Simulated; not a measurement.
WSe₂: single-point calculation

- system: WSe₂ (P-3m1, 3 atoms in the cell)
- method: DFT, PBEsol, plane waves, PAW, no spin polarisation

The structure was built on a prototype by a generator. The run did not end well. The geometry comes from this level: r2scan-rvv10. Figures and captions count atoms from 1; the log counts them from 0 in places.

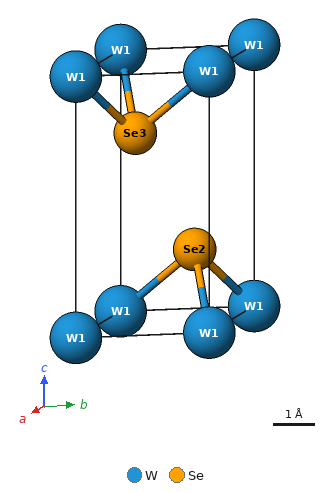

**Figure 1.** The structure (ball-and-stick view of the cell of the calculation, seen slightly off an axis; atoms are numbered from 1 in the order of the input). Near neighbours in the crystal (not all of them lie inside the picture): W has 6 Se at 2.54 Å; Se has 3 W at 2.54 Å.

## Input
```yaml
crystal:
  lattice:
    - [3.3153441817, 0.0, 0.0]
    - [-1.6576720909, 2.8711722836, 0.0]
    - [0.0, 0.0, 6.5191987047]
  atoms:
    - { symbol: W, position: [0.0, 0.0, 0.0] }
    - { symbol: Se, position: [0.3333333333, 0.6666666667, 0.2571683813] }
    - { symbol: Se, position: [0.6666666667, 0.3333333333, 0.7428316187] }
kpoints:
  mp_grid: { grid: [6, 6, 4] }
hamiltonian:
  xc: pbesol
scf:
  occupations: { method: fermi_dirac, width: 0.02 }
  n_extra_bands: 4
  max_iter: 3
output:
  forces: true
  stress: true
  eigenvalues: true
```

Machine: 4 threads of an x86-64 CPU, shared host.

Command:
```bash
dft run input.yaml --threads 4 --pin off --max-ram 3686MiB --backend cpu --events-out ev --progress --plain --runs-dir out
```

## Log
```
scf.n_extra_bands = 4 over 23 filled bands (N_el = 46.0): the run solves 27 bands
Engine: dft, x86_64-unknown-linux-gnu
Pseudopotentials: kind: paw
Pseudopotential: W, paw, valence charge 14, recommended cutoff 420 eV (normal), W.paw
Pseudopotential: Se, paw, valence charge 16, recommended cutoff 420 eV (normal), Se.paw
Functional definition: PBEsol
  exchange = pbesol_x
  correlation = pbesol_c
Crystal: 3 atoms, lattice volume = 62.056 Å³
Basis set: ecut = 420 eV, 1257 PW (Γ), exchange–correlation on 48×48×90 points (8 copies of the dense FFT grid, shifted against one another)
Bands: 27, of which v1, the nominal top of the filled ones, is band 23 counted from 1 (22 counted from 0)
Symmetry: 12 space group operations
Space group: P-3m1 (ITA 164), of the structure as read, at distance tolerance 4.0e-5 Å
k-points: 24 of 144
Non-local potential: W, projectors of the file, l = 0: 3, l = 1: 2, l = 2: 2, l = 3: 1
Non-local potential: Se, projectors of the file, l = 0: 2, l = 1: 2, l = 2: 3, l = 3: 1
PAW form: soft (Blöchl's): semilocal exchange-correlation on the pseudo side does not see the compensation charge
PAW frozen core: W, regenerated for the run's functional, and the local potential with it (the file was generated under x = pbe(κ = 0.804, μ = 0.2195149727645171), c = pbe(β = 0.06672455060314922))
PAW frozen core: Se, regenerated for the run's functional, and the local potential with it (the file was generated under x = pbe(κ = 0.804, μ = 0.2195149727645171), c = pbe(β = 0.06672455060314922))
PAW one-centre angular grid: W, 590 points (default); XC on 64 Gauss nodes
PAW one-centre angular grid: Se, 590 points (default); XC on 64 Gauss nodes
Initial density: superposition of atomic densities (neutral atoms: chi_scale 0, normalization atom), corrected by the library's trained network
Initial wavefunctions: pseudopotential atomic-orbital guess
Functional: x = pbesol(κ = 0.804, μ = 0.12345679012345678), c = pbesol(β = 0.046)
SCF iter   1: F=—  HF=-21105.985236 eV  |F-HF|=—  |Δ(HF+E_count)|=         —  Δρ=3.81e-3  dr2=6.90e-3  ethr=1.77e-3  ⟨swp⟩=4.6  Hψ=6016  notcnv=0
preconditioner: auto → LDOS  [insulator: Δε(μ)=0.070 eV  Ē_g=8.124 eV  σ=0.020 eV  W_gap=0.61  n_scr=22 (ndim 8)  ℏωp=20.0 eV  f_vac=0.047  D(μ)=1.40/eV (n_scr^D=4)  ε∞_Penn≈7.1  β→1.0]
SCF iter   2: F=—  HF=-21105.985312 eV  |F-HF|=—  |Δ(HF+E_count)|=   7.57e-5  Δρ=1.46e-3  dr2=2.30e-3  ethr=1.50e-5  ⟨swp⟩=3.0  Hψ=3983  notcnv=0
SCF iter   3: F=—  HF=-21105.984296 eV  |F-HF|=—  |Δ(HF+E_count)|=   1.02e-3  Δρ=4.66e-4  dr2=3.11e-4  ethr=5.01e-6  ⟨swp⟩=2.8  Hψ=3652  notcnv=0
Error: did not converge after 3 iterations: dr2 = 3.11e-4 (threshold 1.00e-7), under the density mixer `msr1`, which `scf.mixing.algorithm: auto` chose by the deck's other keys (type `scf.mixing.algorithm: msr1` to keep it); raise `scf.max_iter`, which need not help a stalled SCF, or adjust the mixing (`scf.mixing`) or, under a smearing, its width (`scf.occupations.width`, in either direction: another width is another result); this SCF holds its density and magnetisation to the symmetry operations that it keeps, and cannot end on a state that breaks one of them: if the state sought breaks one, re-run with `crystal.symmetry.detect: false`, without `crystal.symmetry.time_reversal: true`, on a non-collinear deck whose state breaks time reversal, with `crystal.symmetry.time_reversal: false` beside it (there exact exchange or a DFT+U term alone can polarise the run; a magnetic state wants starting moments), where the deck allows it (that run may end on another state, and need not converge either); this run sums exchange and correlation on more points than the dense box has (`basis.xc_grid`), where a deck that converges on the dense box may not converge: try another level (where the key is left out runs that use forces, runs that use the stress, dielectric runs by a finite field, finite-displacement phonons, runs of phonons.displacement_patterns under a GGA or a meta-GGA, phonons by method: dfpt, dielectric runs by the response, runs on support functions, runs on PAW files under a meta-GGA or a hybrid on one, runs at kind: all_electron or under a hybrid on a GGA, runs under a text's formulas of a gradient, and runs on PAW files that evaluate rPW86 or Becke's exchange or LYP's correlation can take a finer level, which can go by the root key accuracy; a number is taken as typed), or, where it is served, `1`, the dense box, on which forces and the stress change with where the atoms sit on the grid; a lower level also moves a field's Born charges, by the response (dielectric, § Limitations, in the input reference) or by a finite field; under a meta-GGA, try another mixer (`scf.mixing.algorithm: anderson` or `broyden`); mind that the stability of the state on which such a run converges can go unchecked at the default of `scf.lower_state_search`; see `basis.xc_grid`, Limitations — the other mixer that `auto` picks from is left to try (`scf.mixing.algorithm: broyden`); it can need more iterations, either can converge an SCF that the other leaves open, and the two can end on different states; the input reference at `scf.mixing.algorithm` says more, and from which start to try it
```

## What the run reported

```json
{"quantity": "outcome", "value": "not converged"}
{"quantity": "space group (tolerance 0.01 Å)", "value": "P-3m1 (164)"}
{"quantity": "wall time", "value": "2.5 s (CPU time 4.6 s)"}
{"quantity": "peak memory", "value": "0.37 GiB"}
```

## What went wrong

Some settings of this run were drawn to be unusual or wrong. The run did not converge. Its last values are not results.
